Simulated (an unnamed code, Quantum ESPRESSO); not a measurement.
# Work function of Al(111), 5 layers, part 2 of 5

How much energy does it take to lift an electron out of Al(111), 5 layers, and how far do the settings matter?

Quantum ESPRESSO 7.5; plane-wave DFT, PBE, GBRV ultrasoft pseudopotentials; cross-check by the unnamed code with PAW datasets.

So far. Step 2 (Relaxation with pw.x):  On the free atoms the largest force ends at 0.011 eV/Å.

### 3. Ground state

One self-consistent run gives the Fermi level and the density from which pp.x builds the potential.

File scf.in:

```
&control
  prefix = 'scf'
  outdir = './out'
  pseudo_dir = './pseudo'
  calculation = 'scf'
  tprnfor = .true.
/
&system
  ibrav = 0
  nat = 5
  ntyp = 1
  ecutwfc = 40
  ecutrho = 200
  occupations = 'smearing'
  smearing = 'mv'
  degauss = 0.02
/
&electrons
  conv_thr = 1e-07
  mixing_beta = 0.4
  electron_maxstep = 120
  mixing_mode = 'local-TF'
/
ATOMIC_SPECIES
  Al  26.9815  al_pbe_v1.uspp.F.UPF
CELL_PARAMETERS angstrom
  2.86378246380552 0.00000000000000 0.00000000000000
  1.43189123190276 2.48010836456797 0.00000000000000
  0.00000000000000 0.00000000000000 25.35307436087194
ATOMIC_POSITIONS crystal
  Al  0.666666666700 0.666666666700 0.315236380500
  Al  0.000000000000 0.000000000000 0.408161527500
  Al  0.333333333300 0.333333333300 0.500000000000
  Al  0.666666666700 0.666666666700 0.591838472500
  Al  0.000000000000 0.000000000000 0.684763619500
K_POINTS automatic
  12 12 1 0 0 0
```

Command:

```console
> OMP_NUM_THREADS=1 mpirun -n 2 pw.x -nk 2 -in scf.in > scf.out
```

The program printed:

```text
[banner, memory and clock lines left out]
Program PWSCF v.7.5 starts
[citation notice left out]

[...]
Message from routine setup:
[...]
bravais-lattice index     =            0
     lattice parameter (alat)  =       5.4118  a.u.
     unit-cell volume          =    1215.1724 (a.u.)^3
     number of atoms/cell      =            5
     number of atomic types    =            1
     number of electrons       =        15.00
     number of Kohn-Sham states=           12
     kinetic-energy cutoff     =      40.0000  Ry
     charge density cutoff     =     200.0000  Ry
     scf convergence threshold =      1.0E-07
     mixing beta               =       0.4000
     number of iterations used =            8  local-TF  mixing
     Exchange-correlation= SLA  PW   PBE  PBE
                           (   1   4   3   4   0   0   0)

[...]
PseudoPot. # 1 for Al read from file:
     ./pseudo/al_pbe_v1.uspp.F.UPF
     Pseudo is Ultrasoft + core correction, Zval =  3.0
     Generated by new atomic code, or converted to UPF format
     Using radial grid of  893 points,  3 beta functions with:
                l(1) =   0
                l(2) =   1
                l(3) =   2
     Q(r) pseudized with  8 coefficients,  rinner =    0.900   0.900   0.900
                                                       0.900   0.900

     atomic species   valence    mass     pseudopotential
     Al                3.00    26.98150     Al( 1.00)

     12 Sym. Ops., with inversion, found ( 6 have fractional translation)

[...]
number of k points=    19  Marzari-Vanderbilt smearing, width (Ry)=  0.0200
[...]
Dense  grid:    57983 G-vectors     FFT dimensions: (  27,  27, 216)

     Smooth grid:    41341 G-vectors     FFT dimensions: (  24,  24, 200)

     Initial potential from superposition of free atoms

     starting charge      14.9877, renormalised to      15.0000

     negative rho (up, down):  1.599E-04 0.000E+00
     Starting wfcs are   20 randomized atomic wfcs

     Self-consistent Calculation

     iteration #  1     ecut=    40.00 Ry     beta= 0.40
     Davidson diagonalization with overlap
     ethr =  1.00E-02,  avg # of iterations =  3.9

     negative rho (up, down):  2.858E-06 0.000E+00

     total energy              =     -33.50661014 Ry
     estimated scf accuracy    <       0.36105585 Ry

     iteration #  2     ecut=    40.00 Ry     beta= 0.40
[...]
negative rho (up, down):  4.900E-04 0.000E+00

[...]
total energy              =     -33.46848978 Ry
     estimated scf accuracy    <       0.22486638 Ry

     iteration #  3     ecut=    40.00 Ry     beta= 0.40
[...]
total energy              =     -33.48661625 Ry
     estimated scf accuracy    <       0.01689066 Ry

     iteration #  4     ecut=    40.00 Ry     beta= 0.40
[...]
negative rho (up, down):  3.551E-06 0.000E+00

[...]
total energy              =     -33.48672390 Ry
     estimated scf accuracy    <       0.02209652 Ry

     iteration #  5     ecut=    40.00 Ry     beta= 0.40
[...]
total energy              =     -33.48745299 Ry
     estimated scf accuracy    <       0.00695487 Ry

     iteration #  6     ecut=    40.00 Ry     beta= 0.40
[...]
negative rho (up, down):  1.332E-08 0.000E+00

[...]
total energy              =     -33.48612547 Ry
     estimated scf accuracy    <       0.00606979 Ry

[...]
iteration # 11     ecut=    40.00 Ry     beta= 0.40
[...]
negative rho (up, down):  1.936E-04 0.000E+00

[...]
total energy              =     -33.48620143 Ry
     estimated scf accuracy    <       0.00000108 Ry

     iteration # 12     ecut=    40.00 Ry     beta= 0.40
[...]
negative rho (up, down):  1.885E-04 0.000E+00

[...]
total energy              =     -33.48620184 Ry
     estimated scf accuracy    <       0.00000066 Ry

     iteration # 13     ecut=    40.00 Ry     beta= 0.40
[...]
negative rho (up, down):  1.837E-04 0.000E+00

[...]
total energy              =     -33.48620192 Ry
     estimated scf accuracy    <       0.00000012 Ry

     iteration # 14     ecut=    40.00 Ry     beta= 0.40
[...]
negative rho (up, down):  1.859E-04 0.000E+00

[...]
End of self-consistent calculation

          k = 0.0000 0.0000 0.0000 (  5293 PWs)   bands (ev):

    -9.4326  -8.7167  -7.6120  -6.1106  -4.1779  -2.1426   0.2947   2.6513
     4.4855   5.4580   5.6358   7.1612

          k = 0.0000 0.0962 0.0000 (  5287 PWs)   bands (ev):

    -9.2656  -8.5503  -7.4464  -5.9462  -4.0143  -1.9847   0.4510   2.8049
     4.6434   5.6205   5.7992   7.3120

[...]
the Fermi energy is     1.4623 ev

!    total energy              =     -33.48620193 Ry
     estimated scf accuracy    <       0.00000001 Ry
     smearing contrib. (-TS)   =      -0.00034507 Ry
     internal energy E=F+TS    =     -33.48585686 Ry

     The total energy is F=E-TS. E is the sum of the following terms:
     one-electron contribution =    -245.52319349 Ry
     hartree contribution      =     126.69376643 Ry
     xc contribution           =     -21.28263637 Ry
     ewald contribution        =     106.62620658 Ry

     convergence has been achieved in  14 iterations

     negative rho (up, down):  1.859E-04 0.000E+00

     Forces acting on atoms (cartesian axes, Ry/au):

     atom    1 type  1   force =     0.00000000    0.00000000   -0.00040888
     atom    2 type  1   force =     0.00000000    0.00000000    0.00022212
     atom    3 type  1   force =     0.00000000    0.00000000    0.00000000
     atom    4 type  1   force =     0.00000000   -0.00000000   -0.00022212
     atom    5 type  1   force =     0.00000000    0.00000000    0.00040888

     Total force =     0.000658     Total SCF correction =     0.000186
     SCF correction compared to forces is large: reduce conv_thr to get better values

[...]
```

The run needed 14 iterations to bring the estimated error under 1e-07 Ry; the largest force on any atom, held or free, is 0.01 eV/Å.

### 4. Potential by pp.x

The vacuum level is read from the electrostatic potential (plot_num = 11), averaged over planes.

File pot.in:

```
&inputpp
  prefix = 'scf'
  outdir = './out'
  filplot = 'pot.dat'
  plot_num = 11
/
```

Command:

```console
> OMP_NUM_THREADS=1 mpirun -n 2 pp.x -in pot.in > pot.out
```

The program printed:

```text
[banner, memory and clock lines left out]
Program POST-PROC v.7.5 starts

          URL

     ./out/scf.save/

     IMPORTANT: XC functional enforced from input :
     Exchange-correlation= PBE
                           (   1   4   3   4   0   0   0)
     Any further DFT definition will be discarded
     Please, verify this is what you really want

     negative rho (up, down):  1.859E-04 0.000E+00

     Calling punch_plot, plot_num =  11
     Writing data to file  pot.dat
     Message from routine chdens:
     namelist plot not found or invalid, exiting
```

This step gave:

| Item | Value |
| --- | --- |
| work function of the upper face | 4.103 eV |
| slope of the potential above | 2.94e-4 eV/Å |
| upper vacuum line continued to the top atoms, over the Fermi level | 4.102 eV |
| work function of the lower face | 4.103 eV |
| slope of the potential below | -2.13e-4 eV/Å |
| lower vacuum line continued to the bottom atoms, over the Fermi level | 4.102 eV |

The potential energy, planar mean oscillates, so the rows of the table below give means over windows of 2.35 Å about each position, cut where the curve ends. Its maxima inside the range that stand out by 2 % of the span (Å: eV): 9.2: -0.387, 11.5: -0.515, 13.9: -0.515, 16.2: -0.387. Its minima: 8.0: -14.2, 10.3: -14.2, 12.7: -14.3, 15.0: -14.2, 17.4: -14.2.

Electrostatic potential energy of an electron; zero at the Fermi level. Table of potential energy, planar mean by z; means over each step:

| z (Å) | potential energy, planar mean (eV) |
| --- | --- |
| 1.18 | 4.10 |
| 3.53 | 4.10 |
| 5.88 | 3.25 |
| 8.23 | -6.64 |
| 10.58 | -6.73 |
| 12.93 | -6.75 |
| 15.28 | -6.71 |
| 17.63 | -6.21 |
| 19.98 | 3.85 |
| 22.33 | 4.10 |
| 24.68 | 4.10 |

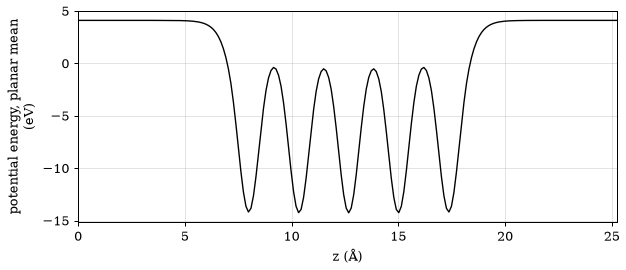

Potential energy, planar mean against z.

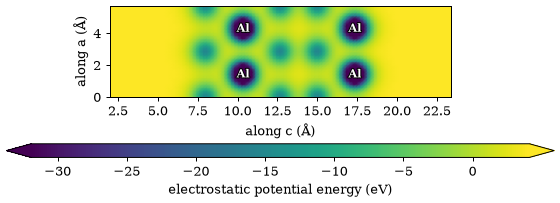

Electrostatic potential energy in the ca plane at fractional y = 0.000, with atoms of Al within 0.2 Å of it. With pseudopotentials it is smooth inside the atoms' cores, unlike the true potential. The map starts off the cell's origin, so that atoms lie inside it. The far vacuum is left out of the map.

The vacuum is flat to 0.3 meV/Å, so its level is well defined. Inside the slab the curve depends on the local part of the pseudopotentials; only the vacuum level has a meaning of its own.

### 5. Macroscopic average

A running mean over one period damps the atomic wiggles and leaves the mean of this pseudopotential's potential.

File avg.in:

```
1
pot.dat
1.0
434
3
4.4186872413
```

Command:

```console
> OMP_NUM_THREADS=1 average.x < avg.in > avg.out
```

The program printed:

```text
[banner, memory and clock lines left out]
Program AVERAGE v.7.5 starts

          URL

     Reading header from file  pot.dat
     Reading data from file  pot.dat
     Output written to file avg.dat

[...]
```

This step gave:

| Property | Result |
| --- | --- |
| average.x's running mean inside the slab, on the run's own zero | -5.331 eV |
| mean potential by an exact Fourier window inside the slab, on the run's own zero | -5.332 eV |

The potential energy (planar mean) oscillates, so the rows of the table below give means over windows of 2.34 Å about each position, cut where the curve ends. Its maxima inside the range that stand out by 2 % of the span (Å: eV): 9.2: -0.382, 11.6: -0.564, 13.8: -0.514, 16.2: -0.382. Its minima: 8.0: -14.2, 10.3: -14.2, 12.7: -14.3, 15.0: -14.2, 17.3: -14.2.

Electrostatic potential energy of an electron; zero at the Fermi level; window 2.3383 Å. The potential energy by z; means over each step:

| z (Å) | planar mean (eV) | running mean (eV) |
| --- | --- | --- |
| 1.17 | 4.10 | 4.10 |
| 3.51 | 4.10 | 4.10 |
| 5.85 | 3.31 | 2.30 |
| 8.19 | -6.66 | -6.13 |
| 10.53 | -6.75 | -6.76 |
| 12.87 | -6.77 | -6.80 |
| 15.21 | -6.73 | -6.72 |
| 17.55 | -6.36 | -5.30 |
| 19.89 | 3.79 | 3.25 |
| 22.23 | 4.10 | 4.10 |
| 24.57 | 4.10 | 4.10 |

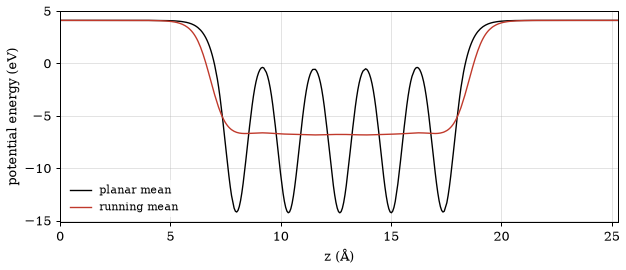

Potential energy against z.

Where the running mean is not flat inside, average.x's window, rounded to the grid, doesn't match the spacings there.

### 6. Valence density

plot_num = 0 writes the valence density.

File rho.in:

```
&inputpp
  prefix = 'scf'
  outdir = './out'
  filplot = 'rho.dat'
  plot_num = 0
/
```

Command:

```console
> OMP_NUM_THREADS=1 mpirun -n 2 pp.x -in rho.in > rho.out
```

The program printed:

```text
[banner, memory and clock lines left out]
Program POST-PROC v.7.5 starts

          URL

     ./out/scf.save/

     IMPORTANT: XC functional enforced from input :
     Exchange-correlation= PBE
                           (   1   4   3   4   0   0   0)
     Any further DFT definition will be discarded
     Please, verify this is what you really want

     negative rho (up, down):  1.859E-04 0.000E+00

     Calling punch_plot, plot_num =   0
     Writing data to file  rho.dat
     Message from routine chdens:
     namelist plot not found or invalid, exiting
```

Numbers from this step:

| Item | Value |
| --- | --- |
| electrons by integration | 15.00 e |

The valence density, planar mean oscillates, so the rows of the table below give means over windows of 2.35 Å about each position, cut where the curve ends. Its maxima inside the range that stand out by 2 % of the span (Å: e/Å³): 8.0: 0.201, 8.7: 0.178, 9.6: 0.183, 10.3: 0.196, 11.0: 0.184, 12.0: 0.184, 12.7: 0.198, 13.4: 0.184, 14.3: 0.184, 15.0: 0.196, 15.7: 0.183, 16.7: 0.178, 17.4: 0.201. Its minima: 8.3: 0.172, 9.2: 0.173, 10.0: 0.173, 10.7: 0.173, 11.5: 0.178, 12.3: 0.173, 13.0: 0.173, 13.9: 0.178, 14.7: 0.173, 15.4: 0.173, 16.2: 0.173, 17.0: 0.172.

Mean over planes. Valence density, planar mean against z; means over each step:

| z (Å) | valence density, planar mean (e/Å³) |
| --- | --- |
| 1.18 | 2.8e-7 |
| 3.53 | 8.6e-5 |
| 5.88 | 0.0247 |
| 8.23 | 0.172 |
| 10.58 | 0.181 |
| 12.93 | 0.181 |
| 15.28 | 0.180 |
| 17.63 | 0.151 |
| 19.98 | 0.00846 |
| 22.33 | 2.5e-5 |
| 24.68 | 0 |

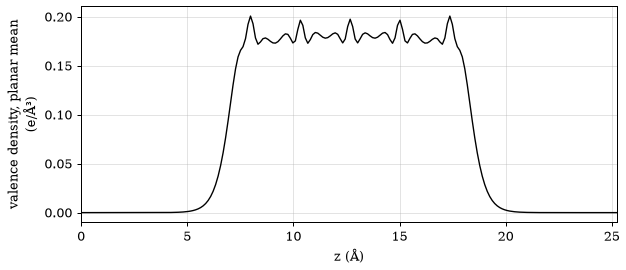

Valence density, planar mean, plotted against z.

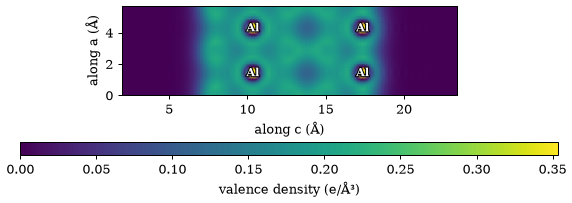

Valence density in the ca plane at fractional y = 0.000, with atoms of Al within 0.2 Å of it. It is the smooth field of the valence electrons, not physical close to the nuclei. The map starts off the cell's origin, so that atoms lie inside it. The far vacuum is left out of the map.

The density integrates to 15.000 electrons, as the 15 of the input ask.

### 7. Projected density of states

projwfc.x splits the states by atom and orbital; the spilling says how much the atomic basis misses.

File pdos.in:

```
&projwfc
  prefix = 'scf'
  outdir = './out'
  filpdos = 'pdos'
  Emin = -6.538
  Emax = 5.462
  DeltaE = 0.1
  ngauss = 0
  degauss = 0.01
/
```

Command:

```console
> OMP_NUM_THREADS=1 mpirun -n 2 projwfc.x -in pdos.in > pdos.out
```

The program printed:

```text
[banner, memory and clock lines left out]
Program PROJWFC v.7.5 starts

          URL

     ./out/scf.save/

     IMPORTANT: XC functional enforced from input :
     Exchange-correlation= PBE
                           (   1   4   3   4   0   0   0)
     Any further DFT definition will be discarded
     Please, verify this is what you really want

     negative rho (up, down):  1.859E-04 0.000E+00

     Gaussian broadening (read from input): ngauss,degauss=   0    0.010000

     Calling projwave ....

  Problem Sizes
  natomwfc =           20
  nbnd     =           12
  nkstot   =           19
  npwx     =         2646
  nkb      =           45

     Atomic states used for projection
     (read from pseudopotential files):

     state #   1: atom   1 (Al ), wfc  1 (l=0 m= 1)
     state #   2: atom   1 (Al ), wfc  2 (l=1 m= 1)
     state #   3: atom   1 (Al ), wfc  2 (l=1 m= 2)
     state #   4: atom   1 (Al ), wfc  2 (l=1 m= 3)
     state #   5: atom   2 (Al ), wfc  1 (l=0 m= 1)
     state #   6: atom   2 (Al ), wfc  2 (l=1 m= 1)
     state #   7: atom   2 (Al ), wfc  2 (l=1 m= 2)
     state #   8: atom   2 (Al ), wfc  2 (l=1 m= 3)
     state #   9: atom   3 (Al ), wfc  1 (l=0 m= 1)
     state #  10: atom   3 (Al ), wfc  2 (l=1 m= 1)
     state #  11: atom   3 (Al ), wfc  2 (l=1 m= 2)
     state #  12: atom   3 (Al ), wfc  2 (l=1 m= 3)
     state #  13: atom   4 (Al ), wfc  1 (l=0 m= 1)
     state #  14: atom   4 (Al ), wfc  2 (l=1 m= 1)
     state #  15: atom   4 (Al ), wfc  2 (l=1 m= 2)
     state #  16: atom   4 (Al ), wfc  2 (l=1 m= 3)
     state #  17: atom   5 (Al ), wfc  1 (l=0 m= 1)
     state #  18: atom   5 (Al ), wfc  2 (l=1 m= 1)
     state #  19: atom   5 (Al ), wfc  2 (l=1 m= 2)
     state #  20: atom   5 (Al ), wfc  2 (l=1 m= 3)

[... projections of each state ...]
Lowdin Charges:

     Atom #   1: total charge =   2.9439, s =  1.0286,
     Atom #   1: total charge =   2.9439, p =  1.9153, pz=  0.5730, px=  0.6712, py=  0.6712,
     Atom #   2: total charge =   2.9564, s =  0.9423,
     Atom #   2: total charge =   2.9564, p =  2.0141, pz=  0.6753, px=  0.6694, py=  0.6694,
     Atom #   3: total charge =   2.9603, s =  0.9455,
     Atom #   3: total charge =   2.9603, p =  2.0149, pz=  0.6832, px=  0.6658, py=  0.6658,
     Atom #   4: total charge =   2.9564, s =  0.9423,
     Atom #   4: total charge =   2.9564, p =  2.0141, pz=  0.6753, px=  0.6694, py=  0.6694,
     Atom #   5: total charge =   2.9439, s =  1.0286,
     Atom #   5: total charge =   2.9439, p =  1.9153, pz=  0.5730, px=  0.6712, py=  0.6712,
     Spilling Parameter:   0.0159
```

Numbers from this step:

| Item | Value |
| --- | --- |
| spilling of the projection | 0.0159 |

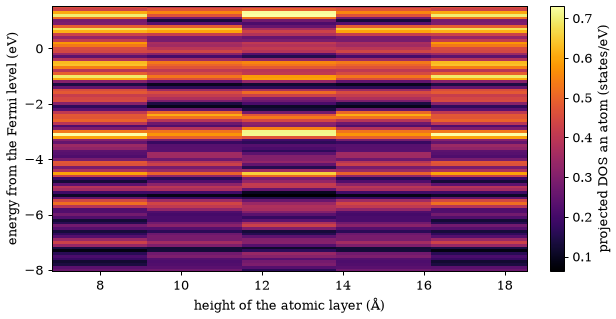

Projected DOS an atom over height of the atomic layer and energy from the Fermi level. Columns are the atomic layers from the bottom up.

The atomic orbitals miss 1.6 % of the occupied states; for empty states the projections can miss much more.

(Part 2 of 5 ends here.)

[Logs are printed without paths, hosts, clocks, repeated set-up lines and the standing remarks that a program may print on its own settings, such as how far it seeks lower states.]

[Hosts, paths, dates, database ids (printed as entryN), source tags and the programs' standing remarks are cut or masked in the printed files.]

[Maps of the electrostatic potential energy from the unnamed code leave out the sawtooth potential of an applied field or a dipole correction, so their vacuum need not be flat; planar profiles and work functions include it.]
